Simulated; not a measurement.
## Electronic structure of H8N2Si2 in real space

Input

```
crystal:
  periodic: [false, false, false]
  atoms:
    - { symbol: Si, position_ang: [0.0, 0.0, 0.0] }
    - { symbol: Si, position_ang: [0.0, 0.0, 2.22] }
    - { symbol: H, position_ang: [-1.3148, -0.4067, 2.7074] }
    - { symbol: H, position_ang: [1.0096, -0.9353, 2.7074] }
    - { symbol: H, position_ang: [0.3052, 1.342, 2.7074] }
    - { symbol: "N", position_ang: [1.7163, 0.0, -0.6061] }
    - { symbol: H, position_ang: [2.2145, -0.918, -0.7868] }
    - { symbol: H, position_ang: [2.2175, 0.918, -0.7783] }
    - { symbol: "N", position_ang: [-0.8572, 1.4851, -0.6061] }
    - { symbol: H, position_ang: [-1.8773, 1.43, -0.8888] }
    - { symbol: H, position_ang: [-0.3367, 2.4058, -0.6766] }
    - { symbol: H, position_ang: [-0.6877, -1.1914, -0.4862] }
basis:
  gaussian: { orbitals: def2-SVP }
hamiltonian:
  xc: lda
relax:
  f_tol: 0.02
  max_steps: 40
output:
  orbitals: {}
```

Run with:

```sh
dft run input.yaml --threads 4 --pin off --max-ram 5120MiB --backend cpu --events-out ev --progress --plain --runs-dir out
```

The fields are those of the run's last geometry, not of the input's.

The calculation used RKS LDA/def2-SVP.

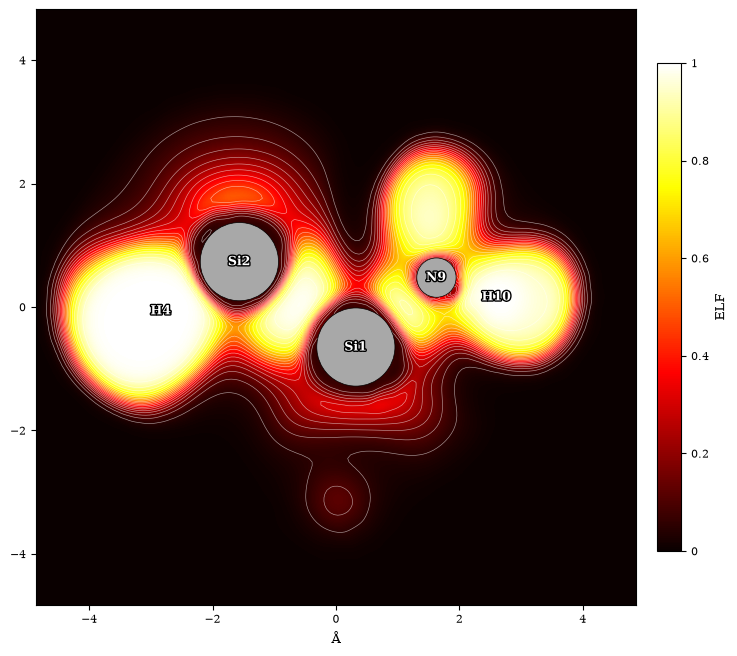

Figure 1. Electron localisation function on the plane of atoms Si1, N9 and H10. Grey discs cover the atomic cores.

> Read the bonding off the picture.

The plane passes through Si, H and N nuclei. Si–N (1.72 Å): the ELF peaks at about 0.90 between the atoms; a shared but strongly polarised pair. Si–Si (2.34 Å): the ELF peaks at about 1 between the atoms; a covalent bond. N–H (1.03 Å): the ELF climbs to about 1 towards the hydrogen, as it does in any bond to H: an ordinary covalent bond to hydrogen. Si–H (1.51 Å): the ELF climbs to about 1 towards the hydrogen.

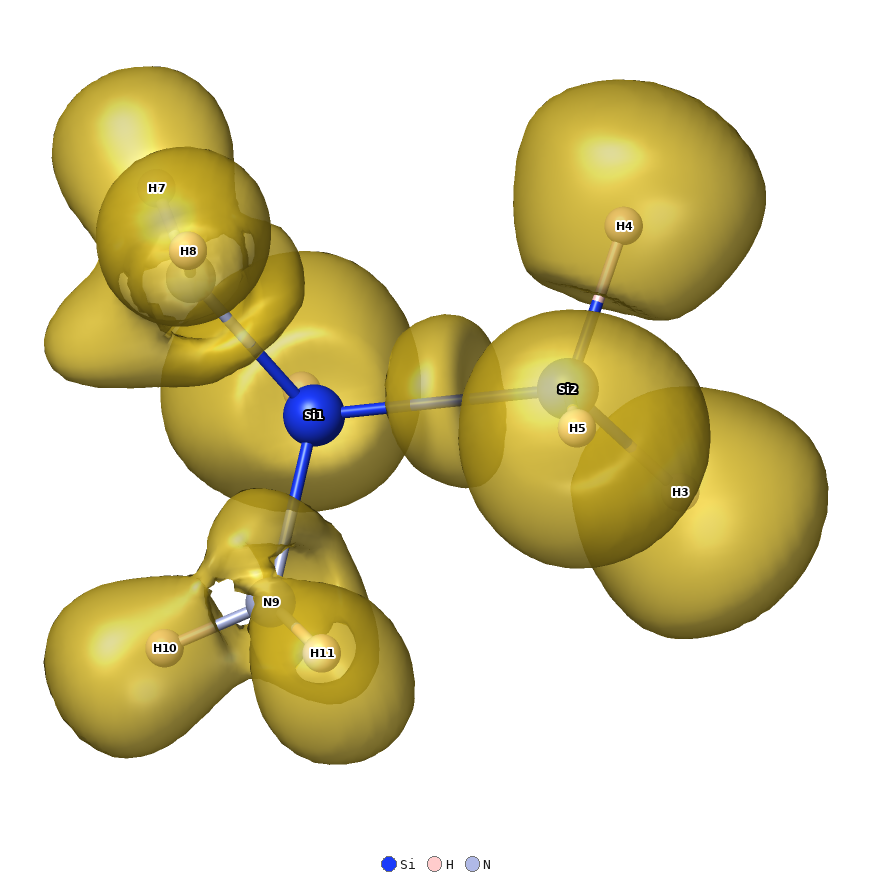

Figure 2. Isosurface of the ELF at 0.8 (yellow), seen across its widest extent. Only the valence region is drawn (cores and ρ < 0.01 e/Å³ removed).

> What do the ELF domains correspond to?

The surface consists of one region between bonded Si–Si atoms (shared pairs), four regions around hydrogen nuclei and two joined regions spread over several atoms (H, N), in which their bonds and any lone pairs are merged.

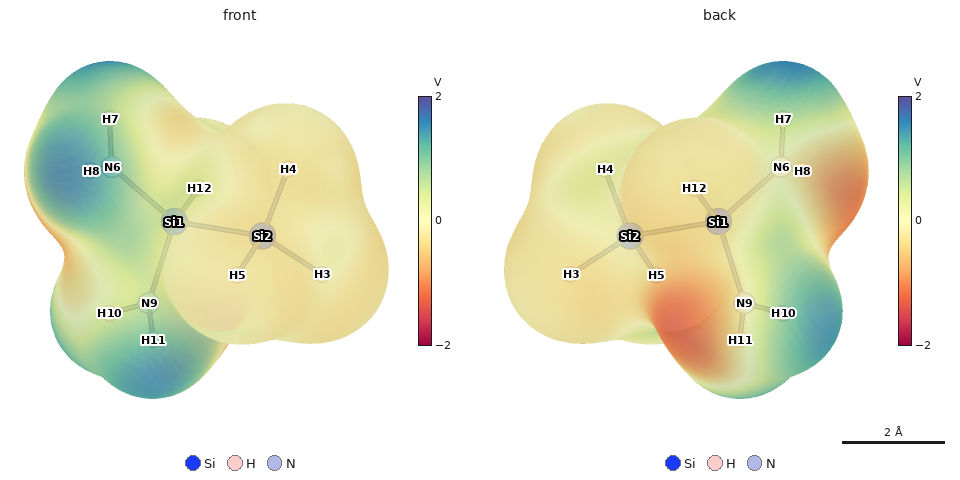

Figure 3. The molecular electrostatic potential painted on the density surface at 0.002 e/bohr³, seen from the front and from behind; red is negative and blue positive.

> Which sites attract a positive test charge, and which a negative one?

A positive charge is drawn to the negative regions and a negative charge to the positive ones. The most negative region (about −1.3 V, or −30 kcal/mol for a unit charge) lies over N9, the most positive (about +1.6 V, or +37 kcal/mol for a unit charge) over H7, H8, H10 and H11. N9 is a likely acceptor of a hydrogen bond.

Time and hardware: the LDA/def2-SVP relaxation behind this (12 atoms in its input) took 8.5 s of wall time on 4 threads of Arm Neoverse V2, with a peak memory of 0.14 GiB. The host was shared, and the program was a development build.
